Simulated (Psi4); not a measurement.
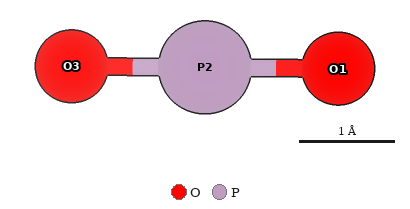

Fig. 1: The structure (ball-and-stick view, seen on its broad side; atoms are numbered from 1 in the order of the input). Bond lengths as drawn: O–P 1.41 Å.

Run report: PO2 (charge +1), single-point calculation

PO2, charge +1, computed with CCSD(T)/6-311+G**, RHF (Psi4 1.11).

The run did not end well. The geometry comes from this level: GFN2-xTB.

**The input (run.py)**
```python
import psi4

psi4.set_memory(1600000000)
psi4.set_num_threads(1)
psi4.set_output_file('o2p.out', False)

geom = psi4.geometry("""
1 1
O      0.792290     1.025900     0.548180
P      0.000230    -0.000210     0.000340
O     -0.792520    -1.025690    -0.548520
symmetry c1
""")

psi4.set_options({
    'basis': '6-311+G**',
    'reference': 'rhf',
    'puream': True,
    'scf_type': 'direct',
    'num_frozen_docc': 7,
    'ints_tolerance': 0.0001,
    'maxiter': 60,
})

e_tot, wfn = psi4.energy("ccsd(t)", return_wfn=True)
print(f'ccsd(t) energy: {e_tot:.10f} Eh')
```

Launch command:
```bash
python run.py
```

**The program's output**
```
Psi4 1.11 release

   => Loading Basis Set <=

    Name: 6-311+G**
    Role: ORBITAL
    Keyword: BASIS

         ---------------------------------------------------------
                                   SCF
                              RHF Reference
                        1 Threads,   1525 MiB Core
         ---------------------------------------------------------

  ==> Geometry <==

    Molecular point group: c1
    Full point group: Cs

    Geometry (in Angstrom), charge = 1, multiplicity = 1:

       Center              X                  Y                   Z               Mass
    ------------   -----------------  -----------------  -----------------  -----------------
         O           -0.933131373916     1.053512477720    -0.000000000000    15.994914619570
         P           -0.000310596628    -0.000164341214    -0.000000000000    30.973761998420
         O            0.933732836709    -1.053194234968     0.000000000000    15.994914619570

  Running in c1 symmetry.

  Rotational constants: A = 2371723.91291  B =      0.26603  C =      0.26603 [cm^-1]
  Rotational constants: A = 71102494154.91206  B =   7975.42711  C =   7975.42622 [MHz]
  Nuclear repulsion =  102.269076955648416

  Charge       = 1
  Multiplicity = 1
  Electrons    = 30
  Nalpha       = 15
  Nbeta        = 15

  ==> Algorithm <==

  SCF Algorithm Type is DIRECT.
  DIIS enabled.
  MOM disabled.
  Fractional occupation disabled.
  Guess Type is SAD.
  Energy threshold   = 1.00e-08
  Density threshold  = 1.00e-08
  Integral threshold = 1.00e-04

  ==> Primary Basis <==

  Basis Set: 6-311+G**
    Blend: 6-311+G**
    Number of shells: 34
    Number of basis functions: 74
    Number of Cartesian functions: 77
    Spherical Harmonics?: true
    Max angular momentum: 2

   => Loading Basis Set <=

    Name: (6-311+G** AUX)
    Role: JKFIT
    Keyword: DF_BASIS_SCF

  Starting with a DF guess...

  ==> Integral Setup <==

  DFHelper Memory: AOs need 0.015 GiB; user supplied 1.118 GiB.
  SCF_SUBTYPE=INCORE selected. In-core MEM_DF algorithm will be used.
  Using in-core AOs.

  ==> MemDFJK: Density-Fitted J/K Matrices <==

    J tasked:                   Yes
    K tasked:                   Yes
    wK tasked:                   No
    Memory [MiB]:              1144
    Algorithm:                 Core
    Schwarz Cutoff:           1E-04
    Mask sparsity (%):       9.7882
    Fitting Condition:        1E-10

   => Auxiliary Basis Set <=

  Basis Set: (6-311+G** AUX)
    Blend: HEAVY-AUG-CC-PVTZ-JKFIT
    Number of shells: 102
    Number of basis functions: 354
    Number of Cartesian functions: 442
    Spherical Harmonics?: true
    Max angular momentum: 4

  Minimum eigenvalue in the overlap matrix is 2.5013183002E-04.
  Reciprocal condition number of the overlap matrix is 4.5682907059E-05.
    Using symmetric orthogonalization.

  ==> Pre-Iterations <==

  SCF Guess: Superposition of Atomic Densities via on-the-fly atomic UHF (no occupation information).

   -------------------------
    Irrep   Nso     Nmo
   -------------------------
     A         74      74
   -------------------------
    Total      74      74
   -------------------------

  ==> Iterations <==

                           Total Energy        Delta E     RMS |[F,P]|

   @DF-RHF iter SAD:  -489.94676585422934   -4.89947e+02   0.00000e+00
   @DF-RHF iter   1:  -489.91413681393317    3.26290e-02   8.52729e-03 DIIS/ADIIS
   @DF-RHF iter   2:  -489.97393879535514   -5.98020e-02   7.51076e-03 DIIS/ADIIS
   @DF-RHF iter   3:  -490.08424111901320   -1.10302e-01   6.23760e-04 DIIS/ADIIS
   @DF-RHF iter   4:  -490.08500684794745   -7.65729e-04   1.10921e-04 DIIS/ADIIS
   @DF-RHF iter   5:  -490.08506473025500   -5.78823e-05   2.89237e-05 DIIS
   @DF-RHF iter   6:  -490.08507130633433   -6.57608e-06   1.01879e-05 DIIS
   @DF-RHF iter   7:  -490.08507229460304   -9.88269e-07   3.85446e-06 DIIS
   @DF-RHF iter   8:  -490.08507235542146   -6.08184e-08   2.08632e-06 DIIS
   @DF-RHF iter   9:  -490.08507236690878   -1.14873e-08   2.25501e-07 DIIS
   @DF-RHF iter  10:  -490.08507236711876   -2.09980e-10   1.70496e-08 DIIS
   @DF-RHF iter  11:  -490.08507236711893   -1.70530e-13   4.31237e-09 DIIS

  DF guess converged.

  ==> DirectJK: Integral-Direct J/K Matrices <==

    J tasked:                  Yes
    K tasked:                  Yes
    wK tasked:                  No
    Integrals threads:           1
    Screening Type:           CSAM
    Screening Cutoff:        1E-04
    Incremental Fock:           No

   @RHF iter  12:  -490.08508007046817   -4.90085e+02   4.51266e-04 DIIS/ADIIS
   @RHF iter  13:  -490.08518639539176   -1.06325e-04   2.13611e-05 DIIS
   @RHF iter  14:  -490.08518757111869   -1.17573e-06   2.72079e-06 DIIS
   @RHF iter  15:  -490.08518760057200   -2.94533e-08   1.14148e-06 DIIS
   @RHF iter  16:  -490.08518760381781   -3.24582e-09   4.16604e-07 DIIS
   @RHF iter  17:  -490.08518760493376   -1.11595e-09   1.20252e-07 DIIS
   @RHF iter  18:  -490.08518760504955   -1.15790e-10   3.17902e-08 DIIS
   @RHF iter  19:  -490.08518760505831   -8.75389e-12   6.80280e-09 DIIS
  Energy and wave function converged.

  ==> Post-Iterations <==

    Orbital Energies [Eh]
    ---------------------

    Doubly Occupied:

       1A    -80.461120     2A    -20.963081     3A    -20.963071
       4A     -7.998905     5A     -5.895201     6A     -5.893810
       7A     -5.893810     8A     -1.772284     9A     -1.721279
      10A     -1.061270    11A     -0.950887    12A     -0.944473
      13A     -0.944472    14A     -0.868720    15A     -0.868720

    Virtual:

      16A     -0.311326    17A     -0.206163    18A     -0.206163
      19A     -0.078643    20A     -0.073505    21A     -0.073505
      22A     -0.066055    23A      0.061337    24A      0.071059
      25A      0.074155    26A      0.074155    27A      0.143541
      28A      0.143541    29A      0.157985    30A      0.168433
      31A      0.168433    32A      0.174104    33A      0.401457
      34A      0.474792    35A      0.474792    36A      0.572740
      37A      0.622601    38A      0.622634    39A      0.632659
      40A      0.878022    41A      0.986989    42A      0.986989
      43A      0.997805    44A      1.068099    45A      1.068099
      46A      1.308372    47A      1.426508    48A      1.426508
      49A      1.536672    50A      1.623041    51A      1.862929
      52A      2.813796    53A      2.813796    54A      2.841886
      55A      2.841886    56A      2.865069    57A      2.865070
      58A      3.195131    59A      3.195132    60A      3.604628
      61A      3.702224    62A      5.126029    63A      5.126029
      64A      5.196979    65A      5.196980    66A      5.303777
      67A      5.631916    68A      7.647531    69A     14.313468
      70A     14.313468    71A     14.999173    72A     51.130828
      73A     51.256030    74A    166.092577

    Final Occupation by Irrep:
              A
    DOCC [    15 ]
    NA   [    15 ]
    NB   [    15 ]

  @RHF Final Energy:  -490.08518760505831

   => Energetics <=

    Nuclear Repulsion Energy =            102.2690769556484156
    One-Electron Energy =                -870.3063274126193392
    Two-Electron Energy =                 277.9520628519126149
    Total Energy =                       -490.0851876050583087

Computation Completed

Properties will be evaluated at   0.000000,   0.000000,   0.000000 [a0]

Properties computed using the SCF density matrix

 Multipole Moments:

 ------------------------------------------------------------------------------------
     Multipole            Electronic (a.u.)      Nuclear  (a.u.)        Total (a.u.)
 ------------------------------------------------------------------------------------

 L = 1.  Multiply by 2.5417464519 to convert [e a0] to [Debye]
 Dipole X            :         -0.0017650            0.0002887           -0.0014764
 Dipole Y            :         -0.0009487            0.0001527           -0.0007960
 Dipole Z            :          0.0000000            0.0000000            0.0000000
 Magnitude           :                                                    0.0016773

 ------------------------------------------------------------------------------------

	total time  =          1 seconds =       0.02 minutes
 MINTS: Wrapper to libmints.

   Calculation information:
      Number of threads:                 1
      Number of atoms:                   3
      Number of AO shells:              34
      Number of SO shells:              34
      Number of primitives:             63
      Number of atomic orbitals:        77
      Number of basis functions:        74

      Number of irreps:                  1
      Integral cutoff                 1.00e-04
      Number of functions per irrep: [  74 ]

 OEINTS: Overlap, kinetic, potential, dipole, and quadrupole integrals
         stored in file 35.

      Computing two-electron integrals...done
      Computed 999951 non-zero two-electron integrals.
        Stored in file 33.

	Wfn Parameters:
	--------------------
	Wavefunction         = CCSD_T
	Number of irreps     = 1
	Number of MOs        = 74
	Number of active MOs = 67
	AO-Basis             = NONE
	Semicanonical        = false
	Reference            = RHF
	Print Level          = 1

	IRREP	# MOs	# FZDC	# DOCC	# SOCC	# VIRT	# FZVR
	-----	-----	------	------	------	------	------
	 A	   74	    7	    8	    0	    59	    0
	Transforming integrals...
	IWL integrals will be deleted.
	(OO|OO)...
	Presorting SO-basis two-electron integrals.
	Sorting File: SO Ints (nn|nn) nbuckets = 1
	Constructing frozen core operators
	Starting first half-transformation.
	Sorting half-transformed integrals.
	First half integral transformation complete.
	Starting second half-transformation.
	Two-electron integral transformation complete.
	(OO|OV)...
	Starting second half-transformation.
	Two-electron integral transformation complete.
	(OO|VV)...
	Starting second half-transformation.
	Two-electron integral transformation complete.
	(OV|OO)...
	Starting first half-transformation.
	Sorting half-transformed integrals.
	First half integral transformation complete.
	Starting second half-transformation.
	Two-electron integral transformation complete.
	(OV|OV)...
	Starting second half-transformation.
	Two-electron integral transformation complete.
	(OV|VV)...
	Starting second half-transformation.
	Two-electron integral transformation complete.
	(VV|OO)...
	Starting first half-transformation.
	Sorting half-transformed integrals.
	First half integral transformation complete.
	Starting second half-transformation.
	Two-electron integral transformation complete.
	(VV|OV)...
	Starting second half-transformation.
	Two-electron integral transformation complete.
	(VV|VV)...
	Starting second half-transformation.
	Two-electron integral transformation complete.
	Frozen core energy     =   -525.50853416228085

	Size of irrep 0 of <ab|cd> integrals:     12.117 (MW) /     96.939 (MB)
	Total:                                    12.117 (MW) /     96.939 (MB)

	Size of irrep 0 of <ia|bc> integrals:      1.643 (MW) /     13.144 (MB)
	Total:                                     1.643 (MW) /     13.144 (MB)

	Size of irrep 0 of tijab amplitudes:       0.223 (MW) /      1.782 (MB)
	Total:                                     0.223 (MW) /      1.782 (MB)

	Nuclear Rep. energy          =    102.26907695564842
	SCF energy                   =   -490.08518760505831
	One-electron energy          =   -115.42602020098569
	Two-electron energy          =     48.58140803479390
	Reference energy             =   -490.08406937282422

	total time  =          1 seconds =       0.02 minutes
            **************************
            *                        *
            *        CCENERGY        *
            *                        *
            **************************

    Nuclear Rep. energy (wfn)     =  102.269076955648416
    SCF energy          (wfn)     = -490.085187605058309
    Reference energy    (file100) = -490.084069372824217

    Input parameters:
    -----------------
    Wave function   =     CCSD_T
    Reference wfn   =     RHF
    Brueckner       =     No
    Memory (Mbytes) =     1600.0
    Maxiter         =     60
    R_Convergence   =     1.0e-07
    E_Convergence   =     1.0e-06
    Restart         =     Yes
    DIIS            =     Yes
    AO Basis        =     NONE
    ABCD            =     NEW
    Cache Level     =     2
    Cache Type      =     LOW
    Print Level     =     1
    Num. of threads =     1
    # Amps to Print =     10
    Print MP2 Amps? =     No
    Analyze T2 Amps =     No
    Print Pair Ener =     No
    Local CC        =     No
    SCS-MP2         =     False
    SCSN-MP2        =     False
    SCS-CCSD        =     False

MP2 correlation energy -0.5587590719843543
                Solving CC Amplitude Equations
                ------------------------------
  Iter             Energy              RMS        T1Diag      D1Diag    New D1Diag    D2Diag
  ----     ---------------------    ---------   ----------  ----------  ----------   --------
     0        -0.558759071984354    0.000e+00    0.000000    0.000000    0.000000    0.159449
     1        -0.606142536394735    6.070e-01    0.030167    0.075062    0.075062    0.607026
     2        -0.479800153174429    6.537e+00    0.027542    0.058443    0.058443    0.250122
     3        -0.496006147438925    3.649e+00    0.023901    0.054264    0.054264    0.145297
     4        -0.489984796658112    7.761e-01    0.024135    0.055035    0.055035    0.136491
     5        -0.502559955968557    3.989e-01    0.022255    0.050967    0.050967    0.144098
     6        -0.504281155356068    3.511e-01    0.022183    0.050719    0.050719    0.145240
     7        -0.514524483903678    4.384e-01    0.020742    0.046934    0.046934    0.152990
     8        -0.514969854984459    1.224e-01    0.020903    0.047266    0.047266    0.153318
     9        -0.525156027320818    1.555e-01    0.020934    0.046953    0.046953    0.160531
[... 41 lines of further cycles ...]
    51        -0.196696041929239    1.745e+01    0.087570    0.319386    0.319386    4.692368
    52        -0.570351373211717    3.602e+01    0.094336    0.357836    0.357836    2.831009
    53        -0.855470623927700    2.530e+01    0.055966    0.191977    0.191977    2.604932
    54        -0.600416249968586    2.443e+01    0.153212    0.591922    0.591922    6.311208
    55        -1.241516242937387    5.514e+01    0.088069    0.316055    0.316055    6.609189
    56        -1.039507414364836    4.601e+01    0.497917    1.960393    1.960393    12.437183
    57         0.125164545267885    1.169e+02    0.534553    2.124860    2.124860    8.235480
    58        -0.482661961908818    8.458e+01    0.269073    1.052999    1.052999    7.879933
    59        -1.512268996414977    6.801e+01    0.298252    1.147872    1.147872    20.588151
    60        -2.135186454265230    1.507e+02    0.380267    1.470136    1.470136    14.458948

     ** Wave function not converged to 1.0e-07 **
```

**Standard output**
```
Traceback (most recent call last):
  [frames left out]
RuntimeError:
Fatal Error: Coupled Cluster wave function not converged.
```

**What the run reported**

- outcome: not converged
- hardware: 1 thread of Intel Xeon (Sapphire Rapids), 16 GiB of memory available, shared host
- wall time: 23 s
- peak memory: 0.37 GiB

The run did not converge: “Fatal Error: Coupled Cluster wave function not converged.” Its last values are not results.
